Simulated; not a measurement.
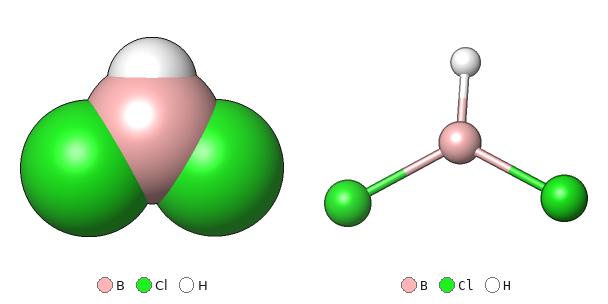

Both panels show the same species.

The geometry was computed by an optimisation with PBE0-D4/def2-TZVP.

Count the atoms of each element.

BCl₂H, 4 atoms: 1 boron, 2 chlorine and 1 hydrogen.

How many atoms are distinct by symmetry?

3: 1 B, 2 Cl, 1 H.

The parts below concern this one geometry. Atoms keep their numbers from picture to picture.

**Shape**

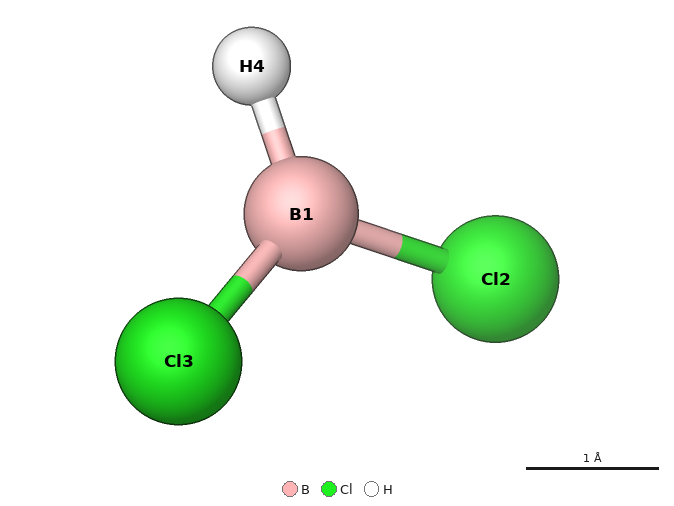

Atoms carry their numbers in the input.

Give these bond angles: Cl2–B1–Cl3, Cl2–B1–H4.

| angle | degrees |
| --- | --- |
| Cl2–B1–Cl3 | 120.7 |
| Cl2–B1–H4 | 119.6 |

**Electronic properties**

Method: RKS PBE0-D4/def2-TZVP.

What does the calculation give?

- dipole moment: 0.45 D
- harmonic zero-point energy: 39.1 kJ/mol

**Vibrations**

Harmonic vibrations computed with RKS PBE0-D4/def2-TZVP at a stationary point of the same level.

How many vibrational modes are there, and where do they lie?

6 modes: 290, 746, 785, 913, 1097, 2698 cm⁻¹.

**Charges**

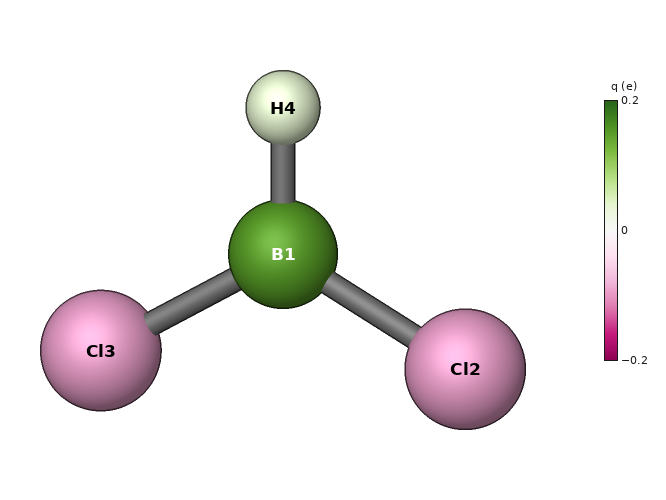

Atoms are coloured by their Mulliken charges. Method: RKS PBE0-D4/def2-TZVP.

Give the Mulliken charges atom by atom.

| atom | value (e) |
| --- | --- |
| B1 | 0.15 |
| Cl2 | −0.09 |
| Cl3 | −0.09 |
| H4 | 0.04 |

Mulliken values depend strongly on the basis set and can even reverse the polarity of a bond.

Wall time of the runs with 4 atoms in the input: PBE0-D4/def2-TZVP relaxation, 3.4 s; PBE0-D4/def2-TZVP vibrational analysis, 11 s. They ran on 4 threads of AMD EPYC 7R13. Launch command: `dft run in.yaml --threads 4 --pin off --events-out ev --progress --plain --max-ram 63488MiB --backend cpu`. Each time covers all that its run computed. The hosts were shared with other jobs. The program was a development build.
